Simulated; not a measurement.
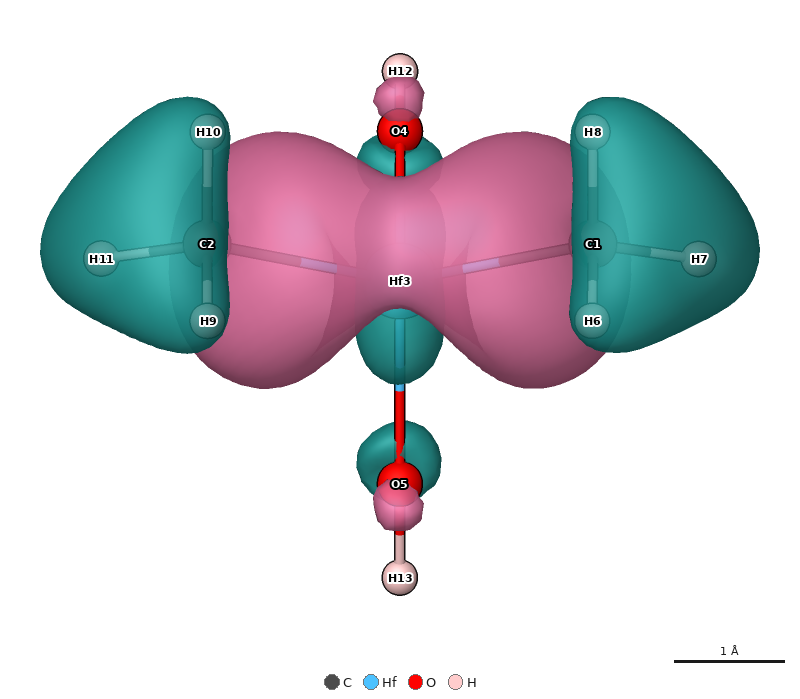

C₂H₈HfO₂. The HOMO−1 at ±0.1 Å⁻³ᐟ² (teal and pink are the two phases), seen from one side.

Geometry: PBE0-D4/def2-SVP; core potentials replace the inner electrons of Hf.

Computed with isolated molecule in a Gaussian basis; Kohn-Sham density functional theory, functional PBE0.

Input

```
crystal:
  periodic: [false, false, false]
  atoms:
    - symbol: C
      position_ang: [-1.435915, 0.666822, 1.110936]
    - symbol: C
      position_ang: [1.708519, -0.780894, 0.459979]
    - symbol: Hf
      position_ang: [-0.095495, 0.039926, -0.549937]
    - symbol: O
      position_ang: [-0.954965, -1.401117, -1.495955]
    - symbol: O
      position_ang: [0.431674, 1.619450, -1.518075]
    - symbol: H
      position_ang: [-0.946786, 1.426434, 1.748370]
    - symbol: H
      position_ang: [-2.388627, 1.103718, 0.761248]
    - symbol: H
      position_ang: [-1.692470, -0.191427, 1.759068]
    - symbol: H
      position_ang: [2.188155, -0.015740, 1.098070]
    - symbol: H
      position_ang: [1.443447, -1.634184, 1.111401]
    - symbol: H
      position_ang: [2.477987, -1.140873, -0.246665]
    - symbol: H
      position_ang: [-1.363219, -2.013523, -2.103857]
    - symbol: H
      position_ang: [0.627703, 2.321407, -2.134591]
basis:
  gaussian:
    orbitals: def2-SVPD
output: {forces: true, orbitals: {seedname: orbitals}}
magnetization:
  spin_polarized: false
hamiltonian:
  xc: {name: PBE0}
```

Launched as:

```sh
dft run input.yaml --threads 2 --pin off --max-ram 6090MiB --events-out events.jsonl --progress --plain --runs-dir runs
```

What is the character of this orbital?

Its weight (Hirshfeld) is mainly on Hf3 (about 25 %), C1 (about 25 %) and C2 (about 25 %). Its energy is −7.70 eV.

Time and hardware: the run behind this (13 atoms in its input) took 7.2 s of wall time on 2 threads of Arm Neoverse V2. The host was shared, and the program was a development build.
